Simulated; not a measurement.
## Electronic structure of AlBH₄O₃···H₂ in real space

Input

```
crystal:
  periodic: [false, false, false]
  atoms:
    - { symbol: B, position_ang: [0.0, 0.0, 0.0] }
    - { symbol: H, position_ang: [0.0, 0.0, 1.54] }
    - { symbol: O, position_ang: [1.2211, 0.0, -0.705] }
    - { symbol: H, position_ang: [1.5209, -0.9519, -0.8599] }
    - { symbol: O, position_ang: [-1.2211, 0.0, -0.705] }
    - { symbol: H, position_ang: [-1.7308, -0.8467, -0.4965] }
    - { symbol: O, position_ang: [0.0766, 1.621, 0.5392] }
    - { symbol: Al, position_ang: [0.7098, 2.1426, 2.1189] }
    - { symbol: H, position_ang: [1.2046, 1.0815, 3.1499] }
    - { symbol: H, position_ang: [0.7698, 3.6608, 2.4724] }
    - { symbol: H, position_ang: [0.0407, 0.8604, 1.537] }
basis:
  gaussian: { orbitals: "6-31G*" }
hamiltonian:
  xc: hf
relax:
  f_tol: 0.15
  max_steps: 25
  restrain:
    - { distance: [0, 6], at: 1.41, k: 30.0 }
    - { distance: [10, 1], at: 0.66, k: 30.0 }
    - { distance: [0, 1], at: 2.39, k: 30.0 }
    - { distance: [10, 6], at: 2.21, k: 30.0 }
output:
  orbitals: {}
```

Run with:

```sh
dft run input.yaml --threads 1 --pin off --max-ram 2048MiB --backend cpu --events-out ev --progress --plain --runs-dir out
```

The fields are those of the run's last geometry, not of the input's.

Not at a stationary point (largest force 1.4 eV/Å).

Theory: RHF/6-31G* in the program.

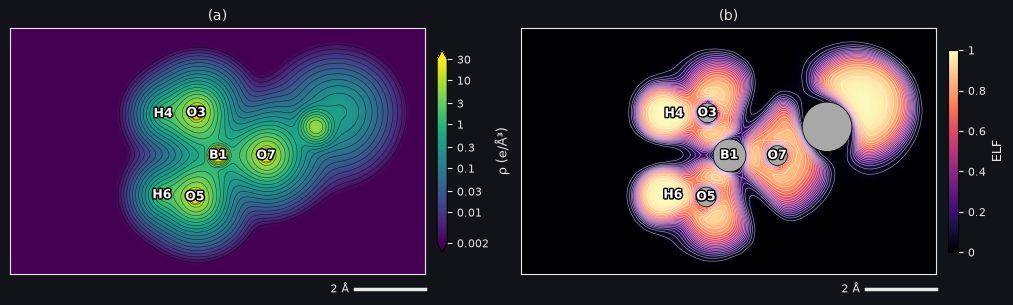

Figure 1. (a) electron density; (b) electron localisation function on the plane of atoms O5, B1 and O7. Grey discs cover the atomic cores in the ELF map.

**Read the bonding off the picture.**

- Atoms in the plane: B, O and H.
- B–O (1.36 Å): ρ at the midpoint is about 2.2 e/Å³; the ELF peaks at about 0.90 between the atoms (a short, strongly polar bond).
- O–H (0.94 Å): ρ is about 3.7 e/Å³ halfway; the ELF climbs to about 1 towards the hydrogen, as it does in any bond to H (a covalent bond by its length).
- The ELF also peaks beside O5, O7 and O3, away from the bonds: lone-pair regions.

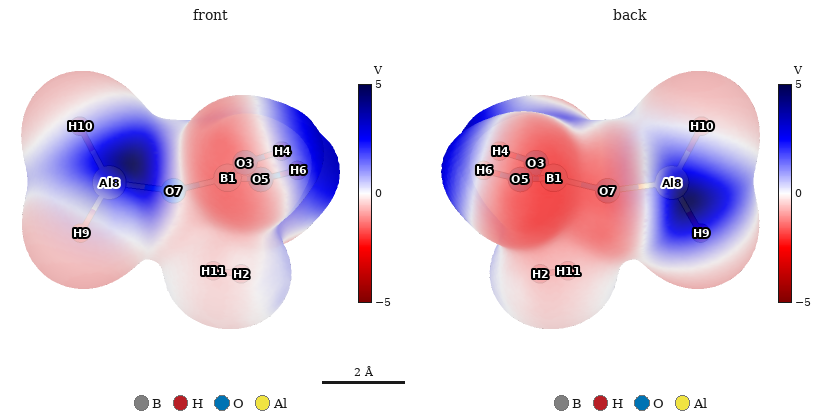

Figure 2. The electrostatic potential painted on the density surface at 0.002 e/bohr³, seen from the front and from behind; the colour scale runs from red (negative) to blue (positive).

**Describe the electrostatic potential map.**

The most negative region (about −1.8 V) lies over O5, the most positive (about +4.5 V) over Al8. O5 is a likely acceptor of a hydrogen bond.

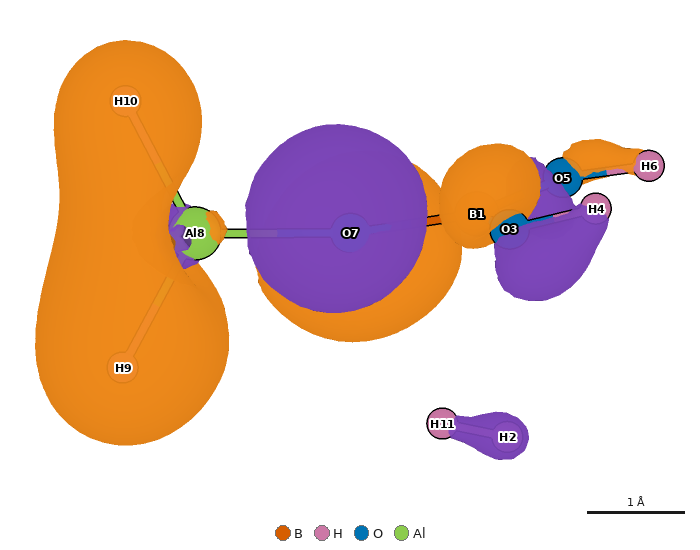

Figure 3. The HOMO−1 at ±0.1 Å⁻³ᐟ² (orange and purple are the two phases), seen at a tilt.

**Describe this orbital and give its energy.**

It lies mainly on O7 (about 50 %), Al8 (about 20 %) and H9 (about 10 %). Its energy is −13.36 eV.

Timing: the run behind this (11 atoms in its input) needed 38 s on one thread of Arm Neoverse V1, with a peak memory of 0.12 GiB. The host was shared, so the time is rough. The program was a development build.
